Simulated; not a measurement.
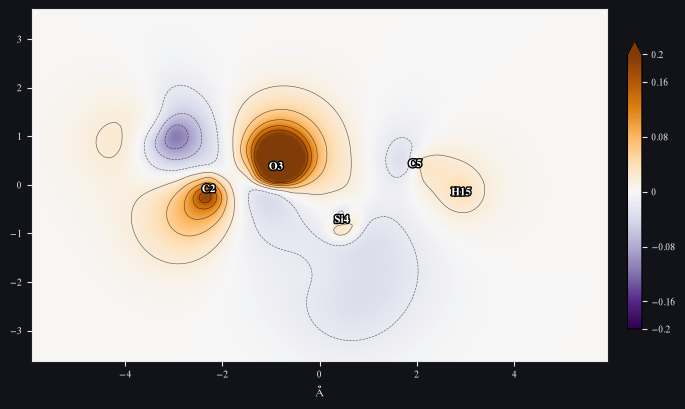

*C$_{3}$H$_{10}$O$_{2}$Si. The HOMO on the plane of atoms Si4, C5 and H15 (values in Å⁻³ᐟ²; the overall sign is arbitrary).*

Computed with RKS PBE-D4/6-31G.

Input

```
crystal:
  periodic: [false, false, false]
  atoms:
    - { symbol: C, position_ang: [0.6309, -2.6164, -0.5668] }
    - { symbol: C, position_ang: [0.8889, -1.2468, 0.0891] }
    - { symbol: O, position_ang: [-0.1799, -0.326, -0.2503] }
    - { symbol: Si, position_ang: [0.0093, 1.2267, 0.3775] }
    - { symbol: C, position_ang: [-1.1363, 2.3919, -0.5707] }
    - { symbol: O, position_ang: [-0.4769, 1.1448, 1.9847] }
    - { symbol: H, position_ang: [-0.3567, -2.9562, -0.2337] }
    - { symbol: H, position_ang: [0.5505, -2.4321, -1.6712] }
    - { symbol: H, position_ang: [1.3613, -3.2935, -0.3139] }
    - { symbol: H, position_ang: [1.861, -0.8718, -0.2511] }
    - { symbol: H, position_ang: [0.9389, -1.3909, 1.1968] }
    - { symbol: H, position_ang: [1.3602, 1.6772, 0.3156] }
    - { symbol: H, position_ang: [-2.2377, 2.1221, -0.5274] }
    - { symbol: H, position_ang: [-0.8713, 2.4603, -1.5888] }
    - { symbol: H, position_ang: [-1.0666, 3.3936, -0.134] }
    - { symbol: H, position_ang: [-1.2986, 0.6944, 2.1884] }
basis:
  gaussian: { orbitals: "6-31G" }
hamiltonian:
  xc: pbe
  dispersion: d4
relax:
  f_tol: 0.02
  max_steps: 50
output:
  orbitals: {}
```

Command:

```sh
dft run input.yaml --threads 1 --pin off --max-ram 2048MiB --backend cpu --events-out ev --progress --plain --runs-dir out
```

The fields are those of the relaxed geometry.

### Where does this orbital lie, and at what energy?

Its weight (Hirshfeld) is mainly on O3 (about 60 %), C2 (about 10 %), O6 (about 5 %) and H11 (about 5 %). Its energy is −6.01 eV.

Timing: the PBE-D4/6-31G relaxation behind this (16 atoms in its input) took 40 s of wall time on one thread of Intel Xeon 6975P-C (Granite Rapids), with a peak memory of 0.16 GiB. The host was shared, and the program was a development build.
